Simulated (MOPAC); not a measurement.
**Frequency calculation, with input and output: C$_{2}$H$_{8}$BN (part 1 of 3)**

The run: frequency calculation of C$_{2}$H$_{8}$BN, SMILES BN(C)C. Method and program: PM6-DH+, closed shell, dispersion DH+ (MOPAC 23.2.5).

The geometry was optimised with PM6-DH+.

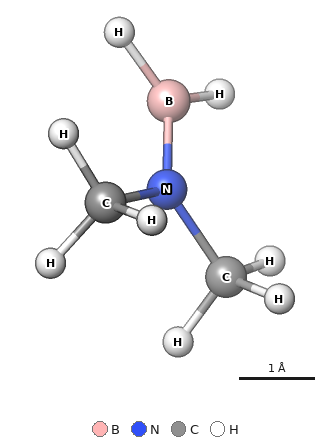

**Figure 1.** The input geometry (ball-and-stick view, seen at a tilt).

The input (input.mop):
```
PM6-DH+ THERMO(200,600,200) FORCE AUX(PRECISION=9) THREADS=1
C2H8BN frequencies

B     -0.113093 1     1.557315 1     0.019325 1
N     -0.006012 1     0.180651 1     0.005366 1
C     -0.594187 1    -0.664246 1     1.054281 1
C      0.702277 1    -0.541719 1    -1.060733 1
H      0.379479 1     2.198434 1    -0.853194 1
H     -0.697590 1     2.097027 1     0.903631 1
H     -1.341765 1    -1.363129 1     0.640244 1
H     -1.106233 1    -0.046481 1     1.814353 1
H      0.176484 1    -1.257401 1     1.576835 1
H      0.030114 1    -1.233877 1    -1.597244 1
H      1.112737 1     0.163149 1    -1.806523 1
H      1.548335 1    -1.127395 1    -0.660732 1
```

Launch command:
```bash
mopac input.mop
```

What the program printed:
```
MOPAC v23.2.5
PM6-DH+ CALCULATION RESULTS

 *  PM6-DH+    - CORRECT DISPERSION AND HYDROGEN BOND TERMS USING PM6-DH+
 *  FORCE      - FORCE CALCULATION SPECIFIED
 *  THREADS=1  - MULTI-THREADING NOT USED
 *  AUX        - OUTPUT AUXILIARY INFORMATION
 *  THERMO     - THERMODYNAMIC QUANTITIES TO BE CALCULATED
PM6-DH+ THERMO(200,600,200) FORCE AUX(PRECISION=9) THREADS=1
 C2H8BN frequencies

   ATOM   CHEMICAL          X               Y               Z
  NUMBER   SYMBOL      (ANGSTROMS)     (ANGSTROMS)     (ANGSTROMS)

     1       B         -0.11309300  *   1.55731500  *   0.01932500  *
     2       N         -0.00601200  *   0.18065100  *   0.00536600  *
     3       C         -0.59418700  *  -0.66424600  *   1.05428100  *
     4       C          0.70227700  *  -0.54171900  *  -1.06073300  *
     5       H          0.37947900  *   2.19843400  *  -0.85319400  *
     6       H         -0.69759000  *   2.09702700  *   0.90363100  *
     7       H         -1.34176500  *  -1.36312900  *   0.64024400  *
     8       H         -1.10623300  *  -0.04648100  *   1.81435300  *
     9       H          0.17648400  *  -1.25740100  *   1.57683500  *
    10       H          0.03011400  *  -1.23387700  *  -1.59724400  *
    11       H          1.11273700  *   0.16314900  *  -1.80652300  *
    12       H          1.54833500  *  -1.12739500  *  -0.66073200  *

          CARTESIAN COORDINATES

    NO.       ATOM           X           Y           Z

     1         B         -0.1131      1.5573      0.0193
     2         N         -0.0060      0.1807      0.0054
     3         C         -0.5942     -0.6642      1.0543
     4         C          0.7023     -0.5417     -1.0607
     5         H          0.3795      2.1984     -0.8532
     6         H         -0.6976      2.0970      0.9036
     7         H         -1.3418     -1.3631      0.6402
     8         H         -1.1062     -0.0465      1.8144
     9         H          0.1765     -1.2574      1.5768
    10         H          0.0301     -1.2339     -1.5972
    11         H          1.1127      0.1631     -1.8065
    12         H          1.5483     -1.1274     -0.6607

 "Third-Generation Hydrogen-Bonding Corrections for Semiempirical QM Methods and Force Fields"

           Empirical Formula: C2 H8 N B  =    12 atoms

      MOLECULAR POINT GROUP   :   C2v

      RHF CALCULATION, NO. OF DOUBLY OCCUPIED LEVELS = 12

          HEAT OF FORMATION =     -19.261371 KCALS/MOLE

          CARTESIAN COORDINATE DERIVATIVES

   NUMBER  ATOM         X            Y            Z

     1       B     -0.004346     0.004136    -0.017832
     2       N      0.001792     0.014567    -0.045052
     3       C      0.012295    -0.032642     0.020974
     4       C     -0.010669     0.018908     0.027094
     5       H      0.004740    -0.015181     0.013629
     6       H     -0.003767     0.008295     0.016924
     7       H     -0.014194    -0.000445    -0.019485
     8       H     -0.004175     0.008078     0.011780
     9       H      0.015713     0.000923     0.000506
    10       H     -0.013287     0.003101    -0.022569
    11       H      0.002279    -0.013977     0.011485
    12       H      0.013615     0.004237     0.002544

 DIPOLE           X         Y         Z       TOTAL
 POINT-CHG.     2.196    -0.000     0.002     2.196
 HYBRID         0.593     0.000     0.001     0.593
 SUM            2.788    -0.000     0.003     2.788

          GRADIENT NORM =   0.09251

          MOLECULAR WEIGHT =   56.90

          ROTATIONAL CONSTANTS IN CM(-1)

          A =    0.31121036   B =    0.28824805   C =    0.15871426

           PRINCIPAL MOMENTS OF INERTIA IN UNITS OF 10**(-40)*GRAM-CM**2

          A =       89.9480   B =       97.1134   C =      176.3720

          ORIENTATION OF MOLECULE IN FORCE CALCULATION

    NO.       ATOM         X         Y         Z

     1          B      -1.4862    0.0000   -0.0006
     2          N      -0.1053    0.0000   -0.0006
     3          C       0.6808    1.2418   -0.0006
     4          C       0.6806   -1.2419    0.0016
     5          H      -2.0783   -1.0316    0.0003
     6          H      -2.0785    1.0316   -0.0014
     7          H       1.3238    1.3147    0.8938
     8          H       0.0176    2.1259   -0.0024
     9          H       1.3266    1.3130   -0.8932
    10          H       1.3239   -1.3130    0.8959
    11          H       0.0173   -2.1259    0.0018
    12          H       1.3260   -1.3149   -0.8911

    FIRST DERIVATIVES WILL BE USED IN THE CALCULATION OF SECOND DERIVATIVES

          ESTIMATED TIME TO COMPLETE CALCULATION =        0.00 SECONDS

    FOR POINT-GROUP C2v  THERE ARE   4 UNIQUE SYMMETRY FUNCTIONS.

 STEP:   1 TIME =     0.01 SECS, INTEGRAL =      0.01 TIME LEFT: 172799.99
 STEP:   2 TIME =     0.01 SECS, INTEGRAL =      0.02 TIME LEFT: 172799.98
 STEP:   3 TIME =     0.00 SECS, INTEGRAL =      0.02 TIME LEFT: 172799.98
 STEP:   4 TIME =     0.01 SECS, INTEGRAL =      0.02 TIME LEFT: 172799.98
 STEP:   5 TIME =     0.01 SECS, INTEGRAL =      0.03 TIME LEFT: 172799.97
 STEP:   6 TIME =     0.00 SECS, INTEGRAL =      0.03 TIME LEFT: 172799.97
 STEP:   7 TIME =     0.01 SECS, INTEGRAL =      0.04 TIME LEFT: 172799.96
 STEP:   8 TIME =     0.00 SECS, INTEGRAL =      0.04 TIME LEFT: 172799.96
 STEP:   9 TIME =     0.01 SECS, INTEGRAL =      0.05 TIME LEFT: 172799.95
 STEP:  10                       INTEGRAL =      0.05 TIME LEFT: 172799.95
 STEP:  11                       INTEGRAL =      0.05 TIME LEFT: 172799.95
 STEP:  12                       INTEGRAL =      0.05 TIME LEFT: 172799.95
 STEP:  13 TIME =     0.00 SECS, INTEGRAL =      0.05 TIME LEFT: 172799.95
 STEP:  14 TIME =     0.01 SECS, INTEGRAL =      0.05 TIME LEFT: 172799.95
 STEP:  15 TIME =     0.01 SECS, INTEGRAL =      0.06 TIME LEFT: 172799.94
 STEP:  16                       INTEGRAL =      0.06 TIME LEFT: 172799.94
 STEP:  17                       INTEGRAL =      0.06 TIME LEFT: 172799.94
 STEP:  18                       INTEGRAL =      0.06 TIME LEFT: 172799.94
 STEP:  19 TIME =     0.00 SECS, INTEGRAL =      0.06 TIME LEFT: 172799.94
 STEP:  20 TIME =     0.01 SECS, INTEGRAL =      0.07 TIME LEFT: 172799.93
 STEP:  21 TIME =     0.00 SECS, INTEGRAL =      0.07 TIME LEFT: 172799.93
 STEP:  22 TIME =     0.01 SECS, INTEGRAL =      0.08 TIME LEFT: 172799.92
 STEP:  23 TIME =     0.00 SECS, INTEGRAL =      0.08 TIME LEFT: 172799.92
 STEP:  24 TIME =     0.01 SECS, INTEGRAL =      0.09 TIME LEFT: 172799.91
 STEP:  25                       INTEGRAL =      0.09 TIME LEFT: 172799.91
 STEP:  26                       INTEGRAL =      0.09 TIME LEFT: 172799.91
 STEP:  27                       INTEGRAL =      0.09 TIME LEFT: 172799.91
 STEP:  28                       INTEGRAL =      0.09 TIME LEFT: 172799.91
 STEP:  29                       INTEGRAL =      0.09 TIME LEFT: 172799.91
 STEP:  30                       INTEGRAL =      0.09 TIME LEFT: 172799.91
 STEP:  31                       INTEGRAL =      0.09 TIME LEFT: 172799.91
 STEP:  32                       INTEGRAL =      0.09 TIME LEFT: 172799.91
 STEP:  33                       INTEGRAL =      0.09 TIME LEFT: 172799.91
 STEP:  34                       INTEGRAL =      0.09 TIME LEFT: 172799.91
 STEP:  35                       INTEGRAL =      0.09 TIME LEFT: 172799.91
 STEP:  36                       INTEGRAL =      0.09 TIME LEFT: 172799.91

(To convert to Hartree/Bohr^2, multiply by (10^(-21) x N x a0^2)/(4.184 x 627.51) =  0.0642)

           FORCE MATRIX IN MILLIDYNES/ANGSTROM

                  B  1       N  2       C  3       C  4       H  5       H  6
 ------------------------------------------------------------------------------
     B    1  12.495592
     N    2   6.256777  15.618331
     C    3   0.529092   4.529812  11.701773
     C    4   0.529148   4.529681   0.698954  11.701773
     H    5   4.309221   0.514615   0.133879   0.044534   4.658408
     H    6   4.308911   0.514618   0.044722   0.134392   0.257595   4.658408
     H    7   0.051625   0.756127   3.365530   0.033510   0.020490   0.003369
     H    8   0.067884   0.757735   3.389000   0.068356   0.008111   0.010087
     H    9   0.051880   0.755238   3.365618   0.033906   0.020400   0.003181
     H   10   0.051842   0.755631   0.033906   3.365618   0.003181   0.020400
     H   11   0.068024   0.757609   0.068330   3.389237   0.010099   0.008151
     H   12   0.051940   0.755302   0.033899   3.365837   0.003109   0.020270

                  H  7       H  8       H  9       H 10       H 11       H 12
 ------------------------------------------------------------------------------
     H    7   4.171449
     H    8   0.428577   4.181933
     H    9   0.437867   0.428620   4.171449
     H   10   0.010544   0.004262   0.007190   4.171449
     H   11   0.004178   0.015843   0.004178   0.428620   4.181933
     H   12   0.007190   0.004232   0.010544   0.437867   0.428577   4.171449

          HEAT OF FORMATION =     -19.261371 KCALS/MOLE

          ZERO POINT ENERGY      61.016 KCAL/MOL

           NORMAL COORDINATE ANALYSIS (Total motion = 1 Angstrom)

   Root No.       1         2         3         4         5         6         7         8

                 1 A2      1 B1      2 B1      1 B2      1 A1      2 A2      2 B2      3 B1

                 107.3     120.2     296.1     376.6     403.1     521.5     914.7     938.6

           1   -0.0000    0.0000    0.0000    0.0000    0.0473   -0.0000   -0.0000    0.0000
           2   -0.0000   -0.0000   -0.0000    0.0685   -0.0000    0.0000   -0.0839   -0.0001
           3   -0.0000   -0.0270   -0.0420   -0.0001    0.0000    0.0000    0.0001   -0.0897
           4   -0.0000   -0.0000   -0.0001   -0.0000    0.0459   -0.0000    0.0000   -0.0000
           5   -0.0000    0.0000    0.0001   -0.0453   -0.0000    0.0000    0.0005    0.0000
           6    0.0000    0.0089    0.1207    0.0000    0.0000    0.0000   -0.0000    0.0186
           7   -0.0000   -0.0000    0.0000   -0.0469   -0.0345   -0.0000    0.0125    0.0000
           8    0.0000    0.0000   -0.0000   -0.0156    0.0503    0.0000    0.0268   -0.0000
           9    0.0118    0.0081   -0.0275    0.0000   -0.0001    0.0129   -0.0000   -0.0043
          10    0.0000   -0.0000    0.0000    0.0469   -0.0345    0.0000   -0.0125    0.0000
          11   -0.0000    0.0000   -0.0000   -0.0156   -0.0503   -0.0000    0.0268   -0.0000
          12   -0.0118    0.0081   -0.0275    0.0000    0.0000   -0.0129   -0.0000   -0.0043
          13    0.0000    0.0000    0.0000   -0.1217    0.0428   -0.0002   -0.3022   -0.0002
          14   -0.0000   -0.0000   -0.0001    0.1419    0.0024    0.0003    0.1021    0.0003
          15   -0.0026   -0.0401   -0.0802   -0.0002    0.0000    0.3719   -0.0002    0.3545
          16   -0.0000    0.0000    0.0000    0.1218    0.0428    0.0002    0.3023   -0.0002
          17   -0.0000   -0.0000   -0.0001    0.1417   -0.0025   -0.0003    0.1017    0.0003
          18    0.0026   -0.0401   -0.0802   -0.0001    0.0000   -0.3719    0.0001    0.3545
          19   -0.1232    0.1067    0.0255   -0.0531   -0.0448   -0.0124    0.0187   -0.0179
          20    0.0663   -0.0645    0.0881    0.0170    0.1084   -0.0271   -0.0109   -0.0244
          21    0.0957   -0.0639   -0.0538    0.0006    0.0007    0.0260   -0.0010    0.0146
          22    0.0001   -0.0001    0.0000   -0.0856   -0.1149   -0.0000    0.0470   -0.0000
          23   -0.0001    0.0001   -0.0001   -0.0422   -0.0054    0.0000    0.0464    0.0000
          24   -0.1465    0.1535   -0.0982    0.0000   -0.0000    0.0360   -0.0000    0.0198
          25    0.1231   -0.1067   -0.0255   -0.0531   -0.0448    0.0124    0.0187    0.0179
          26   -0.0661    0.0644   -0.0882    0.0170    0.1084    0.0272   -0.0109    0.0245
          27    0.0959   -0.0641   -0.0537   -0.0007   -0.0010    0.0260    0.0010    0.0145
          28    0.1233    0.1068    0.0254    0.0531   -0.0449    0.0124   -0.0187   -0.0179
          29    0.0660    0.0643   -0.0882    0.0169   -0.1083   -0.0272   -0.0108    0.0245
          30   -0.0958   -0.0640   -0.0537   -0.0006    0.0009   -0.0260    0.0010    0.0145
          31   -0.0001   -0.0001    0.0000    0.0855   -0.1149    0.0000   -0.0469   -0.0000
          32    0.0001    0.0001   -0.0001   -0.0423    0.0055   -0.0000    0.0465    0.0000
          33    0.1465    0.1536   -0.0982    0.0001   -0.0001   -0.0360   -0.0001    0.0198
          34   -0.1232   -0.1067   -0.0254    0.0531   -0.0449   -0.0124   -0.0187    0.0179
          35   -0.0661   -0.0644    0.0881    0.0169   -0.1083    0.0272   -0.0108   -0.0245
          36   -0.0958   -0.0640   -0.0539    0.0006   -0.0008   -0.0260   -0.0010    0.0146

   Root No.       9        10        11        12        13        14        15        16

                 2 A1      3 B2      3 A2      4 B1      3 A1      4 A1      4 A2      4 B2

                 965.0    1048.8    1057.4    1089.9    1092.9    1181.2    1239.6    1241.6

           1    0.0788    0.0000    0.0000    0.0000    0.0327   -0.0535   -0.0000   -0.0000
           2   -0.0000    0.0073   -0.0000   -0.0000   -0.0000    0.0000    0.0000   -0.0022
           3    0.0000   -0.0000   -0.0000   -0.0096    0.0000   -0.0000    0.0000    0.0000
           4    0.0158    0.0000    0.0000    0.0000   -0.0089   -0.0182   -0.0000    0.0000
           5   -0.0000    0.0105   -0.0000   -0.0000    0.0000    0.0000    0.0000    0.0073
           6    0.0000   -0.0000   -0.0000   -0.0319   -0.0000   -0.0000    0.0000   -0.0000
           7   -0.0415   -0.0429   -0.0000   -0.0000   -0.0267    0.0143   -0.0000    0.0127
           8   -0.0805    0.0028    0.0000    0.0000    0.0263    0.0035    0.0000   -0.0139
           9    0.0000   -0.0000    0.0402    0.0368   -0.0000    0.0000    0.0164    0.0000
          10   -0.0415    0.0429    0.0000   -0.0000   -0.0267    0.0143    0.0000   -0.0127
          11    0.0805    0.0028   -0.0000    0.0000   -0.0263   -0.0035   -0.0000   -0.0138
          12   -0.0001    0.0000   -0.0402    0.0368    0.0000    0.0000   -0.0164    0.0000
          13    0.1163    0.0171   -0.0000   -0.0000    0.0759    0.2693   -0.0000   -0.0043
          14   -0.0215   -0.0029    0.0000    0.0000   -0.0254   -0.1940    0.0000    0.0003
          15    0.0001    0.0000    0.0258    0.0387    0.0001    0.0003   -0.0006   -0.0000
          16    0.1164   -0.0172    0.0000   -0.0000    0.0760    0.2696    0.0000    0.0043
          17    0.0215   -0.0029   -0.0000    0.0000    0.0253    0.1937    0.0000    0.0003
          18    0.0000   -0.0000   -0.0258    0.0387    0.0000   -0.0001    0.0006    0.0000
          19   -0.0431    0.0003    0.0972    0.0915    0.0022   -0.0008    0.0474   -0.1465
          20   -0.0499   -0.1286    0.1355    0.1151   -0.0935    0.0421   -0.1304    0.0357
          21    0.0056   -0.0084   -0.0592   -0.0578   -0.0040    0.0023   -0.0166    0.1060
          22   -0.0675    0.1298    0.0000    0.0000    0.1244   -0.0248    0.0001    0.0881
          23   -0.0887    0.1142   -0.0001   -0.0001    0.1223   -0.0218   -0.0002    0.0542
          24    0.0000   -0.0001   -0.0801   -0.0878   -0.0001    0.0000   -0.2035   -0.0000
          25   -0.0431    0.0003   -0.0971   -0.0914    0.0022   -0.0007   -0.0473   -0.1464
          26   -0.0499   -0.1286   -0.1356   -0.1152   -0.0935    0.0421    0.1304    0.0356
          27   -0.0056    0.0086   -0.0591   -0.0577    0.0041   -0.0024   -0.0169   -0.1062
          28   -0.0431   -0.0004   -0.0970    0.0914    0.0023   -0.0008   -0.0475    0.1466
          29    0.0499   -0.1286    0.1357   -0.1153    0.0934   -0.0421   -0.1303    0.0354
          30    0.0056    0.0087    0.0590   -0.0576   -0.0041    0.0024    0.0168   -0.1061
          31   -0.0675   -0.1297   -0.0000    0.0000    0.1243   -0.0248   -0.0001   -0.0880
          32    0.0888    0.1143    0.0001   -0.0001   -0.1225    0.0218    0.0002    0.0543
          33   -0.0001   -0.0001    0.0801   -0.0878    0.0002   -0.0000    0.2035   -0.0001
          34   -0.0431   -0.0004    0.0970   -0.0913    0.0023   -0.0008    0.0475    0.1465
          35    0.0499   -0.1286   -0.1356    0.1152    0.0935   -0.0421    0.1303    0.0356
          36   -0.0057   -0.0084    0.0593   -0.0579    0.0040   -0.0023    0.0167    0.1062

   Root No.      17        18        19        20        21        22        23        24

                 5 B1      5 A1      5 B2      6 A1      6 B2      7 A1      5 A2      7 B2

                1247.0    1250.7    1337.9    1353.2    1368.4    1533.0    2664.1    2665.6
```

The MOPAC run behind this (12 atoms in its input) needed 0.12 s of wall time on one thread of Arm Neoverse N1. The host was shared, so the time is rough.
